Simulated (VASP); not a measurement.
# Density of states by layer: Pd(100)

A slab of 7 layers with Pd(100) faces, relaxed. Computed with PBE in VASP (a plane-wave cutoff of 320 eV and 11 × 11 × 1 k-points). The curves give the density of states an atom of a layer. Energies come in steps of 0.2 eV.

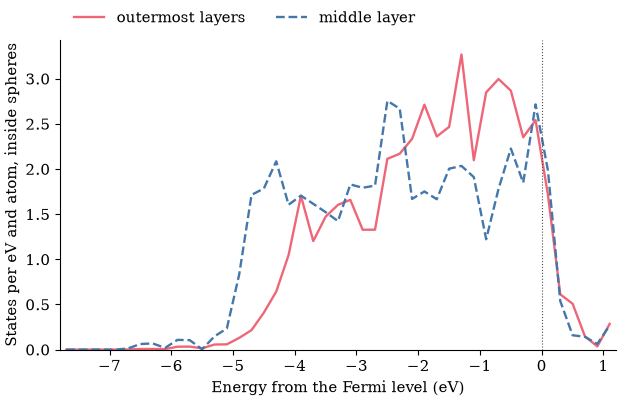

The filled d band is narrower in the outermost layers, with a standard deviation of 1.2 eV against 1.4 eV in the middle. That is what one expects of atoms with fewer neighbours to share electrons with. The centre of the filled d band lies 0.5 eV higher in the outermost layers. The run leaves out spin–orbit coupling, which splits some of these bands by up to a few tenths of an eV.

The run (VASP, SCF, PBE, Pd, 7 atoms, k-mesh 11×11×1, cutoff 320 eV) took 12 s on 4 MPI ranks of Intel Xeon 6975P-C (Granite Rapids), shared host.
